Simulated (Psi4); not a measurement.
**NaF (SMILES [F][Na]): BP86/6-311+G(d,p) (Cholesky decomposition, cholesky tolerance 1e-05, sweep point 7)**

Aim: the vertical ionisation energy of NaF at BP86/6-311+G** (Cholesky decomposition, cholesky tolerance 1e-05, sweep point 7), from 2 runs. 

The results are computed with Psi4 1.11.

## 1. The structure to begin with

The species is NaF (2 atoms), meant as a singlet with charge 0. As SMILES, `[F][Na]`. Geometry: relaxed at PBE0-D4/def2-TZVP.

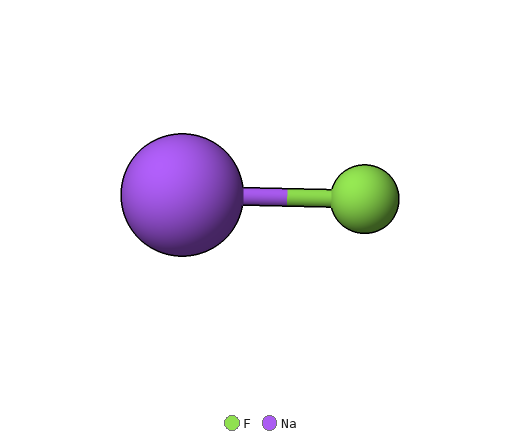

Viewed from a chosen angle; fluorine green, sodium purple.

## 2. The energy at BP86/6-311+G(d,p) (Cholesky decomposition, cholesky tolerance 1e-05, sweep point 7)

Contents of fna.in:

```
memory 1.6 GB

molecule {
  0 1
  F     -0.804100     0.240100    -0.422400
  Na     0.833600    -0.300300     0.426500
  symmetry c1
}

set basis 6-311+G**
set puream true
set scf_type cd
set dft_radial_points 99
set dft_spherical_points 590
set cholesky_tolerance 1e-05

e_tot, wfn = energy("bp86", return_wfn=True)
print_variables()
```

Started as:

```console
$ psi4 -n 1 fna.in fna.out
```

fna.out, cut to the lines that bear on the results:

```text
[...]
  Running in c1 symmetry.
[...]
  Nuclear repulsion =   27.254943605581587
[...]
  Multiplicity = 1
[...]
  Nalpha       = 10
  Nbeta        = 10
[...]
    Number of basis functions: 52
[...]
   @RKS iter   1:  -262.01913376128402   -2.43498e-01   1.44140e-02 DIIS/ADIIS
[...]
   @RKS iter   9:  -262.21182831545883   -1.62169e-09   9.05158e-07 DIIS
[...]
    Orbital Energies [Eh]
    ---------------------
    Doubly Occupied:
       1A    -37.948510     2A    -24.078542     3A     -2.072162
       4A     -1.053375     5A     -1.053375     6A     -1.051979
       7A     -0.858977     8A     -0.195562     9A     -0.187547
      10A     -0.187547
[...]
  @RKS Final Energy:  -262.21182831545883
   => Energetics <=
    Nuclear Repulsion Energy =             27.2549436055815875
    One-Electron Energy =                -423.7119579602867816
    Two-Electron Energy =                 159.2462805956713225
    DFT Exchange-Correlation Energy =     -25.0010945564250129
    Empirical Dispersion Energy =           0.0000000000000000
    VV10 Nonlocal Energy =                  0.0000000000000000
    Total Energy =                       -262.2118283154588312
[...]
 Multipole Moments:
 ------------------------------------------------------------------------------------
     Multipole            Electronic (a.u.)      Nuclear  (a.u.)        Total (a.u.)
 ------------------------------------------------------------------------------------
 L = 1.  Multiply by 2.5417464519 to convert [e a0] to [Debye]
 Dipole X            :          0.0000000           -0.0000000            0.0000000
 Dipole Y            :         -0.0000000            0.0000000           -0.0000000
 Dipole Z            :          2.9655257            0.1794646            3.1449902
 Magnitude           :                                                    3.1449902
[...]
```

Wall time 3.3 s (1 thread of Intel Xeon Platinum 8375C at 2.90GHz (Ice Lake), shared host); peak memory 0.35 GiB.

## 3. The doublet cation at the same level

Contents of fna.dat:

```
memory 1600 MB

molecule {
  1 2
  F     -0.804100     0.240100    -0.422400
  Na     0.833600    -0.300300     0.426500
  symmetry c1
}

set reference uks
set puream true
set scf_type cd
set dft_radial_points 99
set dft_spherical_points 590
set cholesky_tolerance 1e-05
set maxiter 150

result = energy("bp86/6-311+G**")
print_variables()
```

Started as:

```console
$ psi4 fna.dat fna.out -n 1
```

fna.out, cut to the lines that bear on the results:

```text
[...]
  Running in c1 symmetry.
[...]
  Nuclear repulsion =   27.254943605581587
[...]
  Multiplicity = 2
[...]
  Nalpha       = 10
  Nbeta        = 9
[...]
    Number of basis functions: 52
[...]
   @UKS iter   1:  -261.81484829661457   -3.92129e-02   3.13953e-03 ADIIS/DIIS
[...]
   @UKS iter   7:  -261.82081291243179   -1.43319e-09   2.07186e-07 DIIS
[...]
   @S^2 Observed:                7.509568366E-01
[...]
    Orbital Energies [Eh]
    ---------------------
    Alpha Occupied:
       1A    -38.217596     2A    -24.638953     3A     -2.339906
       4A     -1.403757     5A     -1.319953     6A     -1.319285
       7A     -1.312302     8A     -0.758170     9A     -0.678346
      10A     -0.670523
    Alpha Virtual:
      11A     -0.241530    12A     -0.152160    13A     -0.149305
      14A     -0.141176    15A     -0.085793    16A     -0.061153
      17A     -0.060517    18A     -0.060012    19A     -0.029241
      20A     -0.023976    21A     -0.023336    22A     -0.022011
      23A      0.019793    24A      0.030971    25A      0.039576
[...]
  @UKS Final Energy:  -261.82081291243179
   => Energetics <=
    Nuclear Repulsion Energy =             27.2549436055815875
    One-Electron Energy =                -416.1177032837629781
    Two-Electron Energy =                 151.7239148983398422
    DFT Exchange-Correlation Energy =     -24.6819681325902280
    Empirical Dispersion Energy =           0.0000000000000000
    VV10 Nonlocal Energy =                  0.0000000000000000
    Total Energy =                       -261.8208129124317907
[...]
 Multipole Moments:
 ------------------------------------------------------------------------------------
     Multipole            Electronic (a.u.)      Nuclear  (a.u.)        Total (a.u.)
 ------------------------------------------------------------------------------------
 L = 1.  Multiply by 2.5417464519 to convert [e a0] to [Debye]
 Dipole X            :          0.0000000           -0.0000000            0.0000000
 Dipole Y            :          0.0000000            0.0000000            0.0000000
 Dipole Z            :          1.3327492            0.1794646            1.5122138
 Magnitude           :                                                    1.5122138
[...]
```

It took 3.6 s on 1 thread of Intel Xeon Platinum 8375C at 2.90GHz (Ice Lake), shared host; peak memory 0.35 GiB.

## 4. Summary of results

Level: BP86/6-311+G** (Cholesky decomposition, cholesky tolerance 1e-05, sweep point 7).

| quantity | value |
| --- | --- |
| singlet NaF: total energy | -262.21183 Eh |
| singlet NaF: dipole moment | 7.99 D |
| singlet NaF: HOMO energy | -5.10 eV |
| singlet NaF: LUMO energy | -1.78 eV |
| singlet NaF: HOMO–LUMO gap | 3.32 eV |
| doublet cation: total energy | -261.82081 Eh |
| doublet cation: HOMO energy (highest over α and β) | -17.49 eV |
| doublet cation: LUMO energy (lowest over α and β) | -16.55 eV |
| doublet cation: ⟨S²⟩ | 0.751 |
| vertical ionisation energy (to the doublet cation) | 10.640 eV |

What this shows: Removing an electron at fixed nuclei costs 10.64 eV (245 kcal/mol). −ε(HOMO) before ionisation, 5.10 eV, is 5.54 eV below this ionisation energy.
